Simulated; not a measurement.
## Dielectric response of SrZrO3 (001), SrO faces films

Wanted: ε of perovskite SrZrO3 (001), SrO faces by finite fields on slabs, and the band edges against the vacuum where run.

Method: plane-wave DFT, PBE, built-in PAW (set soft_1); PAW set soft_1, in the first sound run; inputs show where later runs differ.

### Step 1. The structure

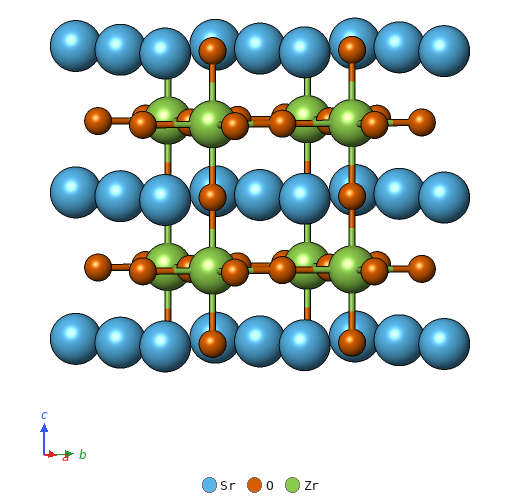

The cell as given, from the side, with the c axis up (strontium blue, oxygen orange, zirconium green). 2×2×1 cells are drawn. Some periodic images of atoms are drawn too.

The cell holds 12 atoms: 3 Sr, 7 O and 2 Zr. Its edges and angles: a = 4.100 Å, b = 4.100 Å, c = 26.200 Å, α = 90.0°, β = 90.0°, γ = 90.0°. It derives from SrZrO3 (perovskite SrZrO3). Vacuum lies along c.

### Step 2. Relaxing the slab, 12 atoms, units 2

The structure is relaxed first, because levels and dipoles at a surface follow the positions of the outer atoms.

input.yaml reads:

```yaml
crystal:
  lattice:
    - [4.1, 0.0, 0.0]
    - [0.0, 4.1, 0.0]
    - [0.0, 0.0, 26.2]
  atoms:
    - { symbol: Sr, position: [0.0, 0.0, 0.3435114504] }
    - { symbol: O, position: [0.5, 0.5, 0.3435114504] }
    - { symbol: Zr, position: [0.5, 0.5, 0.4217557252] }
    - { symbol: O, position: [0.0, 0.5, 0.4217557252] }
    - { symbol: O, position: [0.5, 0.0, 0.4217557252] }
    - { symbol: Sr, position: [0.0, 0.0, 0.5] }
    - { symbol: O, position: [0.5, 0.5, 0.5] }
    - { symbol: Zr, position: [0.5, 0.5, 0.5782442748] }
    - { symbol: O, position: [0.0, 0.5, 0.5782442748] }
    - { symbol: O, position: [0.5, 0.0, 0.5782442748] }
    - { symbol: Sr, position: [0.0, 0.0, 0.6564885496] }
    - { symbol: O, position: [0.5, 0.5, 0.6564885496] }
kpoints:
  mp_grid: { grid: [6, 6, 1] }
hamiltonian:
  xc: pbe
  pseudopotentials: { kind: paw, paw: { folder: soft_1 } }
scf:
  occupations: { method: fixed }
  convergence: { dr2_threshold: 1.0e-09 }
efield:
  axis: 3
  dipole_correction: true
  ramp_position: 0.97
  ramp_width: 0.06
relax:
  f_tol: 0.003
  max_steps: 100
output:
  eigenvalues: true
  write_potential: true
  write_density: true
  volumetric_format: npy
```

On the command line:

```
$ dft run input.yaml --threads 4 --pin off --max-ram 8192MiB --backend cpu --events-out ev --progress --plain --runs-dir out
```

Numbers of over 12 decimals in the logs are rounded to 6 here.

Log:

```text
Engine: dft, x86_64-unknown-linux-gnu
Pseudopotentials: kind: paw
Pseudopotential: Sr, paw, valence charge 10, recommended cutoff 420 eV (normal), soft_1/Sr.paw
Pseudopotential: O, paw, valence charge 6, recommended cutoff 420 eV (normal), soft_1/O.paw
Pseudopotential: Zr, paw, valence charge 12, recommended cutoff 420 eV (normal), soft_1/Zr.paw
Functional definition: PBE
  parameter kappa = 0.804
  parameter beta = 0.066725
  exchange = pbe_x(kappa = kappa, mu = beta*pi^2/3)
  correlation = pbe_c(beta = beta)
Crystal: 12 atoms, lattice volume = 440.422 Å³
Basis set: ecut = 420 eV, 8591 PW (Γ), exchange–correlation on 60×60×360 points (8 copies of the dense FFT grid, shifted against one another)
Bands: 60, of which v1, the nominal top of the filled ones, is band 48 counted from 1 (47 counted from 0)
Symmetry: 8 space group operations
k-points: 10 of 36
Non-local potential: Sr, projectors of the file, l = 0: 3, l = 1: 2, l = 2: 2
Non-local potential: O, projectors of the file, l = 0: 2, l = 1: 2, l = 2: 1
Non-local potential: Zr, projectors of the file, l = 0: 3, l = 1: 2, l = 2: 2, l = 3: 1
PAW form: soft (Blöchl's): semilocal exchange-correlation on the pseudo side does not see the compensation charge
PAW one-centre angular grid: Sr, 110 points (default); XC on 64 Gauss nodes
PAW one-centre angular grid: O, 110 points (default); XC on 64 Gauss nodes
PAW one-centre angular grid: Zr, 590 points (default); XC on 64 Gauss nodes
Initial density: superposition of atomic densities (neutral atoms: chi_scale 0, normalization atom)
Initial wavefunctions: pseudopotential atomic-orbital guess
Functional: x = pbe(κ = 0.804, μ = 0.219515), c = pbe(β = 0.066725)
SCF iter   1: F=—  HF=-23007.482382 eV  |F-HF|=—  |Δ(HF+E_count)|=         —  Δρ=1.05e-1  dr2=5.75e1  ethr=3.10e-3  p=0.000 e·Å  D=1.63e-13 V/Å  ΔV_dip=-0.00 eV  dr2_dipole=3.60e-8  V_vac-E_F(+/−)=12.42/12.42 eV  ⟨swp⟩=6.5  Hψ=2420  notcnv=0  defer=84
efield: sawtooth ramp at fractional position 0.9700 (set: `efield.ramp_position`, or a place that a band, a saddle search or an elastic batch's reference lends), width 0.0600; the density the first Hamiltonian is built on has a dipole p = 0.000 e·Å; the dipole correction subtracts the counter field D = 1.63e-13 V/Å, which shifts the + side's vacuum level by -0.00 eV against the − side's; the planar-averaged density in the ramp window peaks in size at 5.3e-7 e/Å³
preconditioner: auto → Resta (q_TF=auto, 2.117 Å⁻¹)  ε∞=1.9  [insulator: Δε(μ)=5.959 eV  Ē_g=17.461 eV  n_scr=68 (ndim 8)  ℏωp=16.4 eV  f_vac=0.521  ε∞_Penn≈1.9  vacuum switching on, ρ_ref=2.2e-2 e/Å³]
SCF iter   2: F=—  HF=-22993.607110 eV  |F-HF|=—  |Δ(HF+E_count)|=    1.39e1  Δρ=6.68e-2  dr2=1.18e1  ethr=3.10e-3  p=-0.000 e·Å  D=-5.33e-5 V/Å  ΔV_dip=0.00 eV  dr2_dipole=1.71e-7  V_vac-E_F(+/−)=4.54/4.54 eV  ⟨swp⟩=5.5  Hψ=1754  notcnv=0  defer=93  κ⁻¹=1.0e0(r=1)
SCF iter   3: F=—  HF=-22991.201240 eV  |F-HF|=—  |Δ(HF+E_count)|=    2.41e0  Δρ=1.57e-2  dr2=1.35e0  ethr=3.10e-3  p=0.000 e·Å  D=2.31e-5 V/Å  ΔV_dip=-0.00 eV  dr2_dipole=3.54e-8  V_vac-E_F(+/−)=4.67/4.67 eV  ⟨swp⟩=3.8  Hψ=1228  notcnv=0  defer=97  κ⁻¹=1.7e-2(r=2)
SCF iter   4: F=—  HF=-22990.967528 eV  |F-HF|=—  |Δ(HF+E_count)|=   2.34e-1  Δρ=1.03e-2  dr2=3.33e-1  ethr=1.41e-3  p=-0.000 e·Å  D=-2.22e-5 V/Å  ΔV_dip=0.00 eV  dr2_dipole=1.58e-8  V_vac-E_F(+/−)=3.85/3.84 eV  ⟨swp⟩=3.5  Hψ=865  notcnv=0  defer=97
density mixer auto → msr1: gapped (density of states about μ 0.05 of a free-electron gas's, 68 screened modes)
SCF iter   5: F=—  HF=-22990.927707 eV  |F-HF|=—  |Δ(HF+E_count)|=   3.98e-2  Δρ=2.72e-3  dr2=2.40e-2  ethr=3.47e-4  p=-0.000 e·Å  D=-3.86e-6 V/Å  ΔV_dip=0.00 eV  dr2_dipole=6.52e-11  V_vac-E_F(+/−)=3.19/3.19 eV  ⟨swp⟩=3.9  Hψ=878  notcnv=0  defer=99
SCF iter   6: F=—  HF=-22990.927967 eV  |F-HF|=—  |Δ(HF+E_count)|=   2.60e-4  Δρ=8.28e-4  dr2=2.78e-3  ethr=2.50e-5  p=0.000 e·Å  D=1.84e-6 V/Å  ΔV_dip=-0.00 eV  dr2_dipole=2.26e-11  V_vac-E_F(+/−)=3.34/3.34 eV  ⟨swp⟩=3.2  Hψ=952  notcnv=0  defer=99
SCF iter   7: F=—  HF=-22990.929226 eV  |F-HF|=—  |Δ(HF+E_count)|=   1.26e-3  Δρ=6.09e-4  dr2=1.71e-3  ethr=2.90e-6  p=-0.000 e·Å  D=-8.82e-7 V/Å  ΔV_dip=0.00 eV  dr2_dipole=2.02e-11  V_vac-E_F(+/−)=3.26/3.26 eV  ⟨swp⟩=3.9  Hψ=963  notcnv=0  defer=100
SCF iter   8: F=—  HF=-22990.929051 eV  |F-HF|=—  |Δ(HF+E_count)|=   1.75e-4  Δρ=1.96e-4  dr2=2.81e-4  ethr=1.78e-6  p=-0.000 e·Å  D=-1.54e-6 V/Å  ΔV_dip=0.00 eV  dr2_dipole=8.92e-11  V_vac-E_F(+/−)=3.27/3.27 eV  ⟨swp⟩=2.0  Hψ=834  notcnv=0  defer=100
SCF iter   9: F=—  HF=-22990.929026 eV  |F-HF|=—  |Δ(HF+E_count)|=   2.51e-5  Δρ=5.87e-5  dr2=1.94e-5  ethr=2.93e-7  p=0.000 e·Å  D=1.34e-6 V/Å  ΔV_dip=-0.00 eV  dr2_dipole=8.06e-11  V_vac-E_F(+/−)=3.30/3.30 eV  ⟨swp⟩=2.0  Hψ=798  notcnv=0  defer=96
SCF iter  10: F=—  HF=-22990.929022 eV  |F-HF|=—  |Δ(HF+E_count)|=   4.01e-6  Δρ=1.44e-5  dr2=9.26e-7  ethr=2.02e-8  p=-0.000 e·Å  D=-7.78e-7 V/Å  ΔV_dip=0.00 eV  dr2_dipole=3.56e-11  V_vac-E_F(+/−)=3.29/3.29 eV  ⟨swp⟩=2.0  Hψ=775  notcnv=0  defer=91
SCF iter  11: F=—  HF=-22990.929344 eV  |F-HF|=—  |Δ(HF+E_count)|=   3.23e-4  Δρ=4.27e-6  dr2=6.86e-8  ethr=9.65e-10  p=0.000 e·Å  D=1.96e-6 V/Å  ΔV_dip=-0.00 eV  dr2_dipole=2.56e-10  V_vac-E_F(+/−)=3.29/3.29 eV  ⟨swp⟩=2.0  Hψ=963  notcnv=0  defer=89
SCF iter  12: F=—  HF=-22990.929344 eV  |F-HF|=—  |Δ(HF+E_count)|=   3.98e-8  Δρ=2.65e-6  dr2=3.09e-8  ethr=7.15e-11  p=-0.000 e·Å  D=-2.36e-6 V/Å  ΔV_dip=0.00 eV  dr2_dipole=3.94e-10  V_vac-E_F(+/−)=3.29/3.29 eV  ⟨swp⟩=2.3  Hψ=1022  notcnv=0  defer=89
SCF iter  13: F=—  HF=-22990.929344 eV  |F-HF|=—  |Δ(HF+E_count)|=   1.50e-9  Δρ=8.35e-7  dr2=2.70e-9  ethr=3.22e-11  p=0.000 e·Å  D=5.81e-7 V/Å  ΔV_dip=-0.00 eV  dr2_dipole=2.54e-11  V_vac-E_F(+/−)=3.29/3.29 eV  ⟨swp⟩=2.0  Hψ=787  notcnv=0  defer=89
SCF iter  14: F=-22990.929344 eV  HF=-22990.929344 eV  |F-HF|=2.00e-10  |Δ(HF+E_count)|=   1.52e-9  Δρ=4.59e-7  dr2=7.89e-10  ethr=1.04e-12  p=-0.000 e·Å  D=-1.44e-7 V/Å  ΔV_dip=0.00 eV  dr2_dipole=1.71e-12  V_vac-E_F(+/−)=3.29/3.29 eV  ⟨swp⟩=32.0  Hψ=6838  notcnv=0
SCF 1 converged in 14 iterations: F = -22990.929344 eV  dr2 = 7.89e-10
  greatest PAW one-centre occupation: 0.998 electrons in one spin orbital (limit 2), on the Zr atom at site 2 (counted from 0), in its partial waves of l = 0
relax step   1: F+E_penalty+E_count = -22990.92934426 eV  Δ(F+E_penalty+E_count) = +0.000e0 eV  max|allowed force component| = 1.703e0 eV/Å  Δτ_max = 0.0000 Å  (14 SCF iters, accepted)
Initial density: handed on by an earlier stage of this run
[...]
SCF iter   1: F=—  HF=-22991.402991 eV  |F-HF|=—  |Δ(HF+E_count)|=         —  Δρ=9.82e-5  dr2=1.74e-4  ethr=1.03e-6  p=-0.000 e·Å  D=-2.09e-7 V/Å  ΔV_dip=0.00 eV  dr2_dipole=2.78e-12  V_vac-E_F(+/−)=4.42/4.42 eV  ⟨swp⟩=2.3  Hψ=982  notcnv=0  defer=95
efield: sawtooth ramp at fractional position 0.9700 (set: `efield.ramp_position`, or a place that a band, a saddle search or an elastic batch's reference lends), width 0.0600; the density the first Hamiltonian is built on has a dipole p = -0.000 e·Å; the dipole correction subtracts the counter field D = -2.09e-7 V/Å, which shifts the + side's vacuum level by +0.00 eV against the − side's; the planar-averaged density in the ramp window peaks in size at 2.5e-6 e/Å³
preconditioner: auto → Resta (q_TF=auto, 2.117 Å⁻¹)  ε∞=2.3  [insulator: Δε(μ)=3.156 eV  Ē_g=13.102 eV  n_scr=68 (ndim 8)  ℏωp=15.2 eV  f_vac=0.572  ε∞_Penn≈2.3  vacuum switching on, ρ_ref=1.2e-2 e/Å³]
SCF iter   2: F=—  HF=-22991.402925 eV  |F-HF|=—  |Δ(HF+E_count)|=   6.66e-5  Δρ=7.09e-5  dr2=2.03e-5  ethr=1.82e-7  p=0.000 e·Å  D=1.23e-7 V/Å  ΔV_dip=-0.00 eV  dr2_dipole=4.00e-13  V_vac-E_F(+/−)=4.42/4.42 eV  ⟨swp⟩=2.0  Hψ=900  notcnv=0  defer=70  κ⁻¹=1.0e0(r=1)
density mixer auto → broyden: gapped, where msr1 would fit the directions that read negative (density of states about μ 0.01 of a free-electron gas's, 68 screened modes)
SCF iter   3: F=—  HF=-22991.402929 eV  |F-HF|=—  |Δ(HF+E_count)|=   4.33e-6  Δρ=3.94e-5  dr2=7.17e-6  ethr=2.12e-8  p=0.000 e·Å  D=2.73e-9 V/Å  ΔV_dip=-0.00 eV  dr2_dipole=2.77e-14  V_vac-E_F(+/−)=4.42/4.42 eV  ⟨swp⟩=2.0  Hψ=859  notcnv=0  defer=57  κ⁻¹=1.5e-1(r=2)
SCF iter   4: F=—  HF=-22991.403251 eV  |F-HF|=—  |Δ(HF+E_count)|=   3.22e-4  Δρ=1.14e-5  dr2=3.39e-7  ethr=7.47e-9  p=0.000 e·Å  D=1.49e-8 V/Å  ΔV_dip=-0.00 eV  dr2_dipole=1.05e-16  V_vac-E_F(+/−)=4.42/4.42 eV  ⟨swp⟩=2.0  Hψ=771  notcnv=0  defer=55  κ⁻¹=5.8e-3(r=3)
SCF iter   5: F=—  HF=-22991.403251 eV  |F-HF|=—  |Δ(HF+E_count)|=   1.69e-8  Δρ=4.35e-6  dr2=4.81e-8  ethr=3.53e-10  p=0.000 e·Å  D=1.76e-8 V/Å  ΔV_dip=-0.00 eV  dr2_dipole=2.80e-14  V_vac-E_F(+/−)=4.42/4.42 eV  ⟨swp⟩=2.1  Hψ=830  notcnv=0  defer=55  κ⁻¹=1.0e-3(r=4)
SCF iter   6: F=—  HF=-22991.403251 eV  |F-HF|=—  |Δ(HF+E_count)|=  1.46e-10  Δρ=1.81e-6  dr2=7.05e-9  ethr=5.01e-11  p=0.000 e·Å  D=4.55e-8 V/Å  ΔV_dip=-0.00 eV  dr2_dipole=5.37e-16  V_vac-E_F(+/−)=4.42/4.42 eV  ⟨swp⟩=2.0  Hψ=870  notcnv=0  defer=55  κ⁻¹=5.9e-5(r=5)
iter 7 did not close the SCF: its close was put off until two iterations running show no level that it waits for move by more than its bar (scf_convergence_deferred on its scf_iter line)
SCF iter   7: F=-22991.403251 eV  HF=-22991.403251 eV  |F-HF|=9.09e-11  |Δ(HF+E_count)|=   2.16e-9  Δρ=3.33e-7  dr2=3.02e-10  ethr=1.04e-12  p=0.000 e·Å  D=4.52e-8 V/Å  ΔV_dip=-0.00 eV  dr2_dipole=2.95e-15  V_vac-E_F(+/−)=4.42/4.42 eV  ⟨swp⟩=16.4  Hψ=5059  notcnv=0  κ⁻¹=4.3e-6(r=6)
iter 8 did not close the SCF: its close was put off until two iterations running show no level that it waits for move by more than its bar (scf_convergence_deferred on its scf_iter line)
SCF iter   8: F=-22991.403251 eV  HF=-22991.403251 eV  |F-HF|=1.02e-10  |Δ(HF+E_count)|=  1.20e-10  Δρ=1.52e-7  dr2=5.80e-11  ethr=1.00e-12  p=0.000 e·Å  D=5.66e-8 V/Å  ΔV_dip=-0.00 eV  dr2_dipole=4.68e-16  V_vac-E_F(+/−)=4.42/4.42 eV  ⟨swp⟩=7.5  Hψ=3631  notcnv=0  κ⁻¹=1.0e-6(r=7)
SCF iter   9: F=-22991.403251 eV  HF=-22991.403251 eV  |F-HF|=6.55e-11  |Δ(HF+E_count)|=  4.37e-11  Δρ=5.05e-8  dr2=6.96e-12  ethr=1.00e-12  p=0.000 e·Å  D=5.36e-8 V/Å  ΔV_dip=-0.00 eV  dr2_dipole=1.51e-17  V_vac-E_F(+/−)=4.42/4.42 eV  ⟨swp⟩=6.8  Hψ=3296  notcnv=0
SCF 7 converged in 9 iterations: F = -22991.403251 eV  dr2 = 6.96e-12
relax step   7: F+E_penalty+E_count = -22991.40325126 eV  Δ(F+E_penalty+E_count) = -7.110e-5 eV  max|allowed force component| = 2.266e-3 eV/Å  Δτ_max = 0.0013 Å  (9 SCF iters, accepted)
WARN: The output density's exchange-correlation potential varies sharply where the density is thin. Do not read a vacuum level from v_tot or v_xc, or from such a field of the output density. On a cell that repeats whose density bears no net charge and no dipole along the vacuum's axis use v_es (v_loc + v_h of the components); under efield.dipole_correction with no amplitude use v_es + v_field, which holds any externa [...]
SCF converged after 9 iterations
Stability not checked: this state was not tested for a lower state beside it, because the mixer in use, unlike msr1, does not test its closes by its own steps (another_mixer; see scf.mixing.algorithm and scf.lower_state_search)
Free energy (F): -22991.403251 eV
Harris-Foulkes:  -22991.403251 eV  (|F-HF|=6.55e-11)
Internal energy: -22991.403251 eV  (E = F + TS)
E sigma→0 (E₀):  -22991.403251 eV
Fermi energy:    0.956452 eV
Dipole field:    D = 0.000000 V/Å  (p = 0.000000 e·Å, saw-weighted, corrected)
Work function:   Φ+ = 4.4225 eV   Φ− = 4.4225 eV
Levels:          The Fermi level and band energies are counted from a zero that moves with the ramp; work functions are not
--- Per-component energies (eV) ---
  E_band       = -1173.523871
  E_kinetic    = 2516.692912
  E_local      = -90908.271199  (includes V_loc(G=0)·N_el)
  E_nonlocal   = 1207.802360
  E_hartree    = 44054.185209
  E_xc         = -1344.938626
  E_vxc        = -1482.654807  (∫ρ·V_xc dr)
  E_paw        = -15134.716199  (= ΣΔE_a)
  E_vpaw       = -615.469267  (= ΣTr[D̂ρ^β])
  E_aug_tail   = 0.005308  (compensation charges beyond the density's cutoff)
  E_efield     = 0.000000  (sawtooth field / dipole correction)
  E_vefield    = -0.000000  (∫n·V_field dr)
  E_ewald      = 36617.836986
  E_smearing   = -0.000000  (= −TS)
  E_closure    = -0.000000  (closes the sum)
  Σ components = -22991.403251   (vs F -22991.403251, Δ=0.00e0)
--- Forces (eV/Å), atoms counted from 1 ---
  atom   1  Sr     0.00000000     0.00000000     0.00171064
  atom   2  O      0.00000000     0.00000000     0.00226639
  atom   3  Zr    -0.00000000    -0.00000000    -0.00082632
  atom   4  O      0.00000000     0.00000000    -0.00013545
  atom   5  O     -0.00000000     0.00000000    -0.00013545
  atom   6  Sr     0.00000000    -0.00000000     0.00000005
  atom   7  O     -0.00000000     0.00000000    -0.00000238
  atom   8  Zr     0.00000000     0.00000000     0.00082659
  atom   9  O     -0.00000000    -0.00000000     0.00013645
  atom  10  O      0.00000000    -0.00000000     0.00013645
  atom  11  Sr    -0.00000000    -0.00000000    -0.00171208
  atom  12  O     -0.00000000    -0.00000000    -0.00226491
  max |Σ_I F_I| component: 1.44e-8 eV/Å
--- Band table (eV; the first three rows and the last of 10) ---
  k-point 0: bands = [... 44 lower, 0.4335, 0.7048, 0.7048, 0.8663, 4.1142, 4.2394, 4.2465, 4.3824, ... 8 higher]
  k-point 1: bands = [... 44 lower, 0.4406, 0.4600, 0.6495, 0.9363, 4.3934, 4.4670, 4.8601, 4.9817, ... 8 higher]
  k-point 2: bands = [... 44 lower, 0.4790, 0.5587, 0.7715, 0.9291, 5.0607, 5.0909, 5.2982, 6.1060, ... 8 higher]
  k-point 9: bands = [... 44 lower, 0.5591, 0.8514, 0.8514, 0.8582, 6.4854, 6.4854, 6.5693, 6.5693, ... 8 higher]
--- Relaxed structure (7 steps of the walk, 7 accepted, 0 SCFs on fresh bases) ---
  F+E_penalty+E_count = -22991.40325126 eV   max|allowed force component| = 2.266e-3 eV/Å
  atoms:
    - { symbol: Sr, position: [6.975329671734978e-18, 0, 0.349130] }
    - { symbol: O, position: [0.5, 0.5, 0.339074] }
    - { symbol: Zr, position: [0.5, 0.5, 0.417898] }
    - { symbol: O, position: [-2.868460949857072e-18, 0.5, 0.419445] }
    - { symbol: O, position: [0.5, 0, 0.419445] }
    - { symbol: Sr, position: [0, 0, 0.500000] }
    - { symbol: O, position: [0.5, 0.5, 0.500000] }
    - { symbol: Zr, position: [0.5, 0.5, 0.582102] }
    - { symbol: O, position: [2.8684532993327844e-18, 0.5, 0.580555] }
    - { symbol: O, position: [0.5, 0, 0.580555] }
    - { symbol: Sr, position: [-6.975320271981432e-18, 0, 0.650870] }
    - { symbol: O, position: [0.5, 0.5, 0.660926] }
```

Wall time 22 s (4 threads of AMD EPYC 9B45 (Zen 5), shared host); peak memory 1.1 GiB.

Step by step:

| step | energy less that of the first step (eV) | largest force component (eV/Å) |
| --- | --- | --- |
| 1 | 0.0000 | 1.7033 |
| 2 | -0.4290 | 0.7733 |
| 3 | -0.4586 | 0.4991 |
| 4 | -0.4712 | 0.0716 |
| 5 | -0.4727 | 0.0588 |
| 6 | -0.4738 | 0.0295 |
| 7 | -0.4739 | 0.0023 |

Forces are held to the 8 operations that the run works with; a distortion that breaks them can't arise in this run.

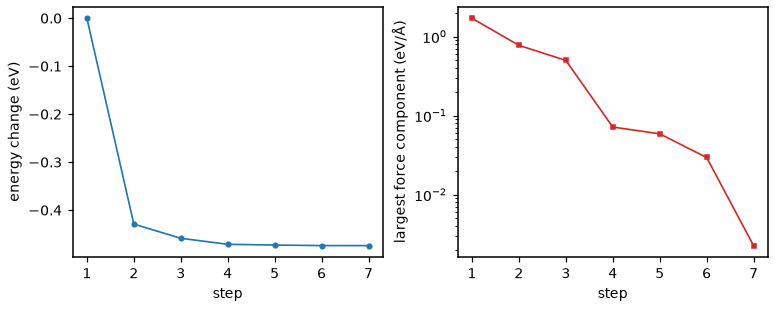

Energy and largest force along the relaxation.

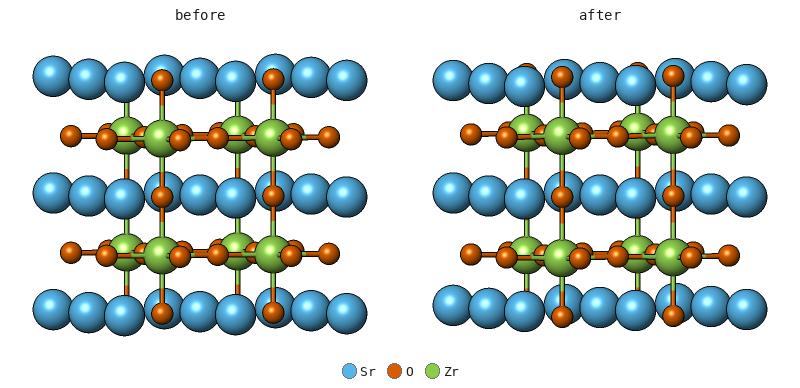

Before and after, at one scale.

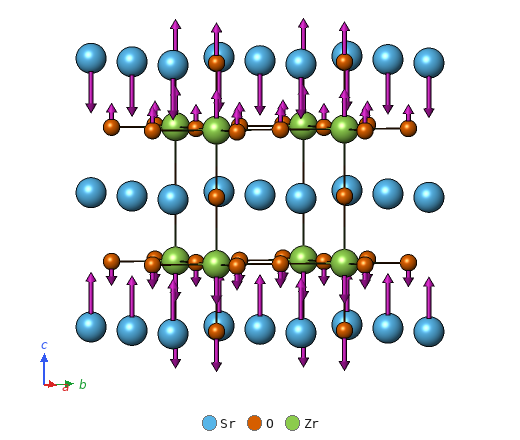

Displacements in the relaxation, exaggerated; the longest in the cell stands for 0.15 Å. 2×2×1 cells are drawn. Some periodic images of atoms are drawn too.

The atoms that moved most (Å):

| atom | dx | dy | dz | length |
| --- | --- | --- | --- | --- |
| Sr1 | 0.000 | 0.000 | 0.147 | 0.147 |
| Sr11 | 0.000 | 0.000 | -0.147 | 0.147 |
| O2 | 0.000 | 0.000 | -0.116 | 0.116 |
| O12 | 0.000 | 0.000 | 0.116 | 0.116 |
| Zr3 | 0.000 | 0.000 | -0.101 | 0.101 |
| Zr8 | 0.000 | 0.000 | 0.101 | 0.101 |
| O4 | 0.000 | 0.000 | -0.061 | 0.061 |
| O5 | 0.000 | 0.000 | -0.061 | 0.061 |

Final coordinates:

```cif
data_structure
_symmetry_space_group_name_H-M 'P 1'
_symmetry_Int_Tables_number 1
_cell_length_a 4.1000
_cell_length_b 4.1000
_cell_length_c 26.2000
_cell_angle_alpha 90.000
_cell_angle_beta 90.000
_cell_angle_gamma 90.000
_cell_volume 440.42
loop_
_atom_site_label
_atom_site_type_symbol
_atom_site_fract_x
_atom_site_fract_y
_atom_site_fract_z
_atom_site_occupancy
Sr1 Sr 0.00000 0.00000 0.34913 1
O2 O 0.50000 0.50000 0.33907 1
Zr3 Zr 0.50000 0.50000 0.41790 1
O4 O 0.00000 0.50000 0.41945 1
O5 O 0.50000 0.00000 0.41945 1
Sr6 Sr 0.00000 0.00000 0.50000 1
O7 O 0.50000 0.50000 0.50000 1
Zr8 Zr 0.50000 0.50000 0.58210 1
O9 O 0.00000 0.50000 0.58055 1
O10 O 0.50000 0.00000 0.58055 1
Sr11 Sr 0.00000 0.00000 0.65087 1
O12 O 0.50000 0.50000 0.66093 1
```

This step gave:

```yaml
gap_on_the_k_mesh: 3.158 eV
dipole_along_the_normal: 1.39e-7 e·Å
ionisation_energy_upper_face: 4.422 eV
electron_affinity_upper_face: 1.265 eV
```

[end of part 1 of 5]

[Logs are printed without paths, hosts, clocks, repeated set-up lines and the standing remarks that a program may print on its own settings, such as how far it seeks lower states.]

[Hosts, paths, dates, database ids (printed as entryN), source tags and the programs' standing remarks are cut or masked in the printed files.]

[Maps of the electrostatic potential energy from the program leave out the sawtooth potential of an applied field or a dipole correction, so their vacuum need not be flat; planar profiles and work functions include it.]
